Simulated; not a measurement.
## Single-point calculation, with input and output: GaN

System: GaN (Fm-3m, 2 atoms in the cell).
Method: DFT PBE0, scalar-relativistic, plane waves, PAW, no spin polarisation.

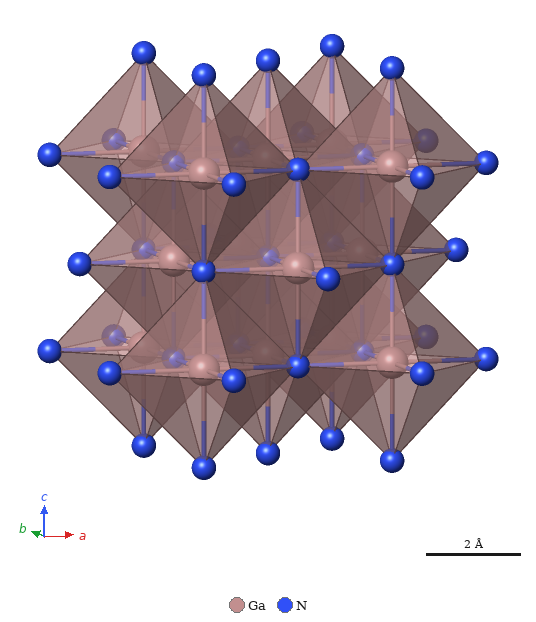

Fig. 1: The input geometry (polyhedral view of the cell 4 times as large as that of the calculation, set on its symmetry axes, seen slightly off an axis; polyhedra are completed across the faces of the cell). An atom can appear more than once, as a periodic image.

**The input**
```yaml
crystal:
  lattice:
    - [0.0, 2.1038698675, 2.1038698675]
    - [2.1038698675, 0.0, 2.1038698675]
    - [2.1038698675, 2.1038698675, 0.0]
  atoms:
    - { symbol: Ga, position: [0.0, 0.0, 0.0] }
    - { symbol: "N", position: [0.5, 0.5, 0.5] }
basis:
  ecutwfc: 420
kpoints:
  mp_grid: { grid: [8, 8, 8] }
hamiltonian:
  xc: pbe0
scf:
  occupations: { method: gaussian, width: 0.05 }
output:
  forces: true
  stress: true
  eigenvalues: true
```

Machine: 4 threads of Arm Neoverse N1, 24 GiB of memory available, shared host.

Launched with:
```bash
dft run input.yaml --threads 4 --pin off --max-ram 12288MiB --backend cpu --events-out ev --progress --plain --runs-dir out
```

**What the program printed**
```
Warning: output.stress: scf.convergence.dr2_threshold = 1e-7 eV (the SCF's general default) is looser than the 2e-10 eV advised for a printed stress (1e-10 eV for each atom of the cell: 2). What an SCF threshold leaves in a stress goes as its square root, and in the free energy as the threshold itself, and one threshold admits the most on a small cell: of the crystals measured, under no hybrid functional and no lock of the moments, on runs that ended without the residual-converged pass, on stresses that held no estimate of that error, the worst erred by over 100 MPa in a component at 1e-7 eV an atom and by under 5 at 1e-10. Set scf.convergence.dr2_threshold to 2e-10 eV or tighter. The threshold is an SCF's pass mark: one that does not reach it within its budget of iterations ends unconverged, or closes short of it on a stop that the run arms, and scf.convergence.dr2_threshold's page says what that costs each kind of run
Warning: output.stress: scf.exx.energy_threshold = 1e-6 eV is looser than the 2e-8 eV advised for a stress under a hybrid functional (1e-8 eV for each atom of the cell: 2). Every SCF of the exchange loop can meet its threshold on dr2 while the loop round them stops early: no threshold on dr2 bounds what that leaves in the stress. Set scf.exx.energy_threshold to 2e-8 eV or tighter. The threshold is the loop's pass mark: a loop that does not reach it within its budget of cycles ends unconverged, and scf.exx.energy_threshold's page has the law
Engine: dft, aarch64-unknown-linux-gnu
Pseudopotentials: kind: paw
Pseudopotential: Ga, paw, valence charge 13, recommended cutoff 420 eV (normal), Ga.paw
Pseudopotential: N, paw, valence charge 5, recommended cutoff 420 eV (normal), N.paw
Functional definition: PBE0
  parameter a = 0.25
  parameter kappa = 0.804
  parameter beta = 0.06672455060314922
  exchange = (1 - a)*pbe_x(kappa = kappa, mu = beta*pi^2/3) + a*exact_x
  correlation = pbe_c(beta = beta)
Crystal: 2 atoms, lattice volume = 18.625 Å³
Basis set: ecut = 420 eV, 339 PW (Γ), exchange–correlation on 40×40×40 points (8 copies of the dense FFT grid, shifted against one another)
Bands: 13, of which v1, the nominal top of the filled ones, is band 9 counted from 1 (8 counted from 0)
Symmetry: 48 space group operations
Space group: Fm-3m (ITA 225), of the structure as read, at distance tolerance 2.7e-5 Å
k-points: 29 of 512
Non-local potential: Ga, projectors of the file, l = 0: 2, l = 1: 2, l = 2: 3, l = 3: 1
Non-local potential: N, projectors of the file, l = 0: 2, l = 1: 2, l = 2: 1
PAW form: soft (Blöchl's): semilocal exchange-correlation on the pseudo side does not see the compensation charge
PAW frozen core: Ga, regenerated for the run's functional, and the local potential with it (the file was generated under x = pbe(κ = 0.804, μ = 0.2195149727645171), c = pbe(β = 0.06672455060314922))
PAW frozen core: N, regenerated for the run's functional, and the local potential with it (the file was generated under x = pbe(κ = 0.804, μ = 0.2195149727645171), c = pbe(β = 0.06672455060314922))
PAW one-centre angular grid: Ga, 590 points (default); XC on 64 Gauss nodes
PAW one-centre angular grid: N, 110 points (default); XC on 64 Gauss nodes
Initial density: superposition of atomic densities (neutral atoms: chi_scale 0, normalization atom), corrected by the library's trained network
Initial wavefunctions: pseudopotential atomic-orbital guess
Functional: x = pbe(κ = 0.804, μ = 0.2195149727645171), c = pbe(β = 0.06672455060314922), warm-up for x = 0.75 pbe(κ = 0.804, μ = 0.2195149727645171) + 0.25 exact, c = pbe(β = 0.06672455060314922)
SCF iter   1: F=—  HF=-4166.940690 eV  |F-HF|=—  |Δ(HF+E_count)|=         —  Δρ=2.60e-3  dr2=4.61e-4  ethr=1.77e-3  ⟨swp⟩=5.8  Hψ=1605  notcnv=0
preconditioner: auto → none  [insulator: Δε(μ)=0.700 eV  Ē_g=19.489 eV  σ=0.050 eV  W_gap=1.00  n_scr=8 (ndim 8)  ℏωp=36.5 eV  f_vac=0.000  D(μ)=0.00/eV (n_scr^D=0)]
SCF iter   2: F=—  HF=-4166.940864 eV  |F-HF|=—  |Δ(HF+E_count)|=   1.74e-4  Δρ=1.20e-3  dr2=1.02e-4  ethr=2.56e-6  ⟨swp⟩=3.4  Hψ=809  notcnv=0
iter 3 solved again at ethr=2.96e-8 eV; its pass at ethr=5.64e-7 eV (dr2=5.32e-6 eV) is discarded
SCF iter   3: F=-4166.940903 eV  HF=-4166.940921 eV  |F-HF|=1.86e-5  |Δ(HF+E_count)|=   5.75e-5  Δρ=3.03e-4  dr2=7.49e-6  ethr=2.96e-8  ⟨swp⟩=4.0  Hψ=1589  notcnv=0
eigensolver tolerance schedule calibrated: the retry pair's looser diagonalisation under-reported the residual by θ = 0.29 (0.23/decade); ethr = c·dr2/N_el runs at the constant in force after the calibration composes with the one it found (an armed cap, an earlier calibration), c = 2.0e-2
SCF 1 stopped early in 3 iterations: F = -4166.940903 eV  dr2 = 7.49e-6
  greatest PAW one-centre occupation: 0.997 electrons in one spin orbital (limit 2), on the Ga atom at site 0 (counted from 0), in its partial waves of l = 2
Initial density: handed on by an earlier stage of this run
Initial wavefunctions: those handed on with the density
Functional: x = 0.75 pbe(κ = 0.804, μ = 0.2195149727645171) + 0.25 exact, c = pbe(β = 0.06672455060314922)
Frozen-core exchange: fock
SCF iter   1: F=—  HF=-4167.551341 eV  |F-HF|=—  |Δ(HF+E_count)|=         —  Δρ=1.91e-2  dr2=2.40e-2  ethr=4.16e-7  ⟨swp⟩=5.9  Hψ=1897  notcnv=0
preconditioner: auto → none  [insulator: Δε(μ)=2.581 eV  Ē_g=23.576 eV  σ=0.050 eV  W_gap=1.00  n_scr=8 (ndim 8)  ℏωp=36.5 eV  f_vac=0.000  D(μ)=0.00/eV (n_scr^D=0)]
SCF iter   2: F=—  HF=-4167.540379 eV  |F-HF|=—  |Δ(HF+E_count)|=   1.10e-2  Δρ=5.53e-3  dr2=3.98e-3  ethr=4.16e-7  ⟨swp⟩=4.3  Hψ=1280  notcnv=0
SCF iter   3: F=—  HF=-4167.552097 eV  |F-HF|=—  |Δ(HF+E_count)|=   1.17e-2  Δρ=5.25e-3  dr2=1.90e-3  ethr=4.16e-7  ⟨swp⟩=4.0  Hψ=1269  notcnv=0
SCF iter   4: F=—  HF=-4167.551799 eV  |F-HF|=—  |Δ(HF+E_count)|=   2.98e-4  Δρ=1.72e-3  dr2=2.06e-4  ethr=4.16e-7  ⟨swp⟩=3.5  Hψ=914  notcnv=0
SCF iter   5: F=—  HF=-4167.552022 eV  |F-HF|=—  |Δ(HF+E_count)|=   2.24e-4  Δρ=6.83e-4  dr2=5.49e-5  ethr=1.94e-7  ⟨swp⟩=3.2  Hψ=878  notcnv=0
SCF iter   6: F=-4167.552005 eV  HF=-4167.552007 eV  |F-HF|=2.21e-6  |Δ(HF+E_count)|=   1.54e-5  Δρ=1.19e-4  dr2=7.38e-6  ethr=5.44e-8  ⟨swp⟩=3.3  Hψ=944  notcnv=0
SCF 2 stopped early in 6 iterations: F = -4167.552005 eV  dr2 = 7.38e-6
hybrid outer 1: dexx = +1.326e-2 eV, tail = 3.54e-5 eV
Frozen-core exchange: fock
SCF iter   1: F=—  HF=-4167.551725 eV  |F-HF|=—  |Δ(HF+E_count)|=         —  Δρ=2.49e-5  dr2=2.17e-7  ethr=9.85e-7  ⟨swp⟩=3.6  Hψ=869  notcnv=0
preconditioner: auto → none  [insulator: Δε(μ)=2.682 eV  Ē_g=23.454 eV  σ=0.050 eV  W_gap=1.00  n_scr=8 (ndim 8)  ℏωp=36.5 eV  f_vac=0.000  D(μ)=0.00/eV (n_scr^D=0)]
SCF iter   2: F=—  HF=-4167.551726 eV  |F-HF|=—  |Δ(HF+E_count)|=   1.30e-6  Δρ=3.33e-5  dr2=1.69e-7  ethr=8.84e-11  ⟨swp⟩=4.9  Hψ=1446  notcnv=0
SCF iter   3: F=-4167.551726 eV  HF=-4167.551726 eV  |F-HF|=1.09e-9  |Δ(HF+E_count)|=   4.93e-8  Δρ=5.71e-6  dr2=4.62e-9  ethr=8.84e-11  ⟨swp⟩=3.9  Hψ=921  notcnv=0
SCF 3 converged in 3 iterations: F = -4167.551726 eV  dr2 = 4.62e-9
  Residual-converged pass: ⟨swp⟩=2.9  Hψ=684  notcnv=0  max |occ|·‖R‖ = 2.2e-6 eV (tolerance 2.4e-6 eV)  dr2=4.61e-9  dr2_onsite=7.70e-10  max |Δocc| = 2.1e-321
```

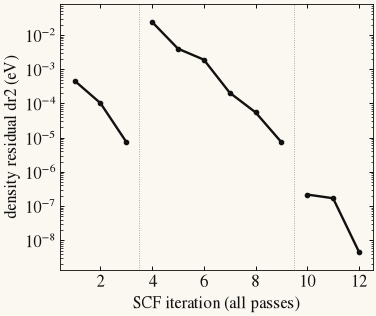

Fig. 2: Convergence of the self-consistent field: density residual dr2 against the SCF iteration. The run starts with a semilocal functional; after that each stretch between dotted lines is one SCF of the hybrid functional between two exact rebuilds of the exchange operator by the outer loop. Early passes are stopped at a loose threshold. The passes take 3, 6 and 3 iterations.

```
hybrid outer 2: dexx = +5.750e-7 eV, tail = 2.66e-8 eV, Δε = 3.68e-3 eV (about 1.21e-4 eV left of the loop's levels)
hybrid SCF converged: 2 outer / 9 inner (+3 warm-up), last move |dexx| = 5.75e-7 eV, tail = 2.66e-8 eV
Stability not checked: this state was not tested for a lower state beside it, because the functional holds exact exchange (a hybrid, or Hartree-Fock), whose exchange loop this test does not read (fock_operator; see scf.lower_state_search)
Free energy (F): -4167.551726 eV
Frozen-core exchange: fock
Harris-Foulkes:  -4167.551726 eV  (|F-HF|=1.09e-9)
Internal energy: -4167.551726 eV  (E = F + TS)
E sigma→0 (E₀):  -4167.551726 eV
Fermi energy:    13.581711 eV
--- Per-component energies (eV) ---
  E_band       = 2.124150
  E_kinetic    = 248.362892
  E_local      = -1658.260677  (includes V_loc(G=0)·N_el)
  E_nonlocal   = 478.231938
  E_hartree    = 783.904057
  E_xc         = -99.128881
  E_vxc        = -103.522260  (∫ρ·V_xc dr)
  E_exx        = -69.624321  (= α·E_x^exact, valence–valence)
  E_paw        = -2086.722483  (= ΣΔE_a)
  E_vpaw       = -391.248081  (= ΣTr[D̂ρ^β])
  E_aug_tail   = -0.000137  (compensation charges beyond the density's cutoff)
  E_ewald      = -1764.354027
  E_core_change = 0.039914  (= ΣΔE_core)
  E_smearing   = -0.000000  (= −TS)
  E_closure    = 0.000000  (closes the sum)
  Σ components = -4167.551726   (vs F -4167.551726, Δ=-9.09e-13)
--- Forces (eV/Å), atoms counted from 1 ---
  atom   1  Ga    -0.00000000     0.00000000     0.00000000
  atom   2  N      0.00000000     0.00000000     0.00000000
  max |Σ_I F_I| component: 1.01e-29 eV/Å
--- Stress (GPa, compression-positive) ---
        0.011251       0.000000      -0.000000
        0.000000       0.011251       0.000000
       -0.000000       0.000000       0.011251
  P = ⅓ Tr σ = 0.0113 GPa (0.113 kbar)
--- Band table (eV; the first three rows and the last of 29) ---
  k-point 0: bands = ["-6.8445", "-4.1456", "-4.1456", "-4.1456", "-4.1099", "-4.1099", "11.7318", "11.7318", "11.7318", "16.6641", "29.1796", "29.1796", "29.1796"]
  k-point 1: bands = ["-6.5177", "-4.1557", "-4.1533", "-4.1533", "-4.1066", "-4.1066", "9.9913", "11.7600", "11.7600", "18.0115", "26.2770", "28.3205", "28.3205"]
  k-point 2: bands = ["-5.6017", "-4.2312", "-4.2312", "-4.1715", "-4.0378", "-4.0378", "7.0732", "11.8550", "11.8550", "19.3721", "24.4727", "26.0595", "26.0595"]
  k-point 28: bands = ["-5.4054", "-4.1809", "-4.1331", "-4.1331", "-3.8723", "-0.6598", "6.3480", "6.3480", "7.3989", "19.7555", "24.7296", "25.1164", "25.1164"]
```

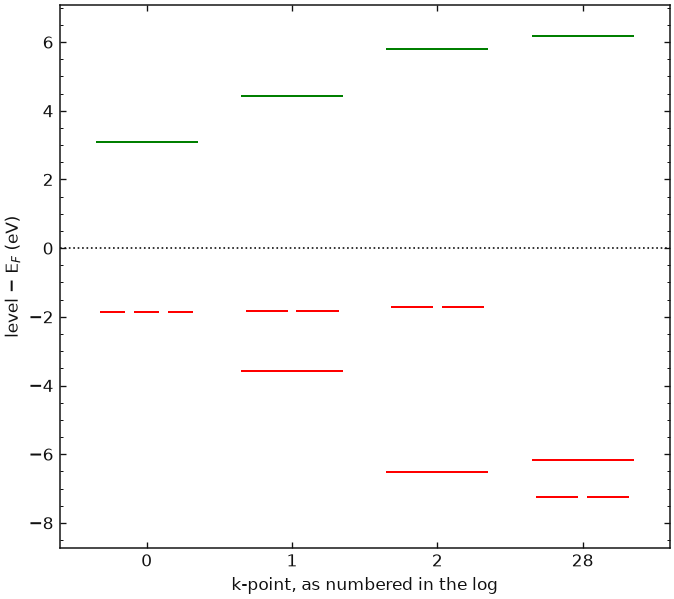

Fig. 3: Kohn–Sham levels near the Fermi level (dotted) at the few k-points that the log prints; levels within 0.02 eV of each other stand side by side. Among these points the highest filled and lowest empty levels are 4.81 eV apart; the gap on the full mesh, 2.68 eV, has an edge at a point that isn't printed.

**Key numbers**

```json
{"quantity": "outcome", "value": "converged"}
{"quantity": "space group (tolerance 0.01 Å)", "value": "Fm-3m (225)"}
{"quantity": "electrons treated", "value": "18"}
{"quantity": "free energy", "value": "−4167.5517 eV"}
{"quantity": "Fermi energy", "value": "13.582 eV"}
{"quantity": "gap on the k-point mesh", "value": "2.68 eV"}
{"quantity": "pressure", "value": "0.01 GPa"}
{"quantity": "largest force (length of the vector)", "value": "under 0.001 eV/Å"}
{"quantity": "wall time", "value": "16 s (CPU time 56 s)"}
{"quantity": "peak memory", "value": "1.2 GiB"}
```

Warnings of the run: the exchange loop's threshold is looser than advised for the stress; the SCF threshold is looser than advised for the printed stress.
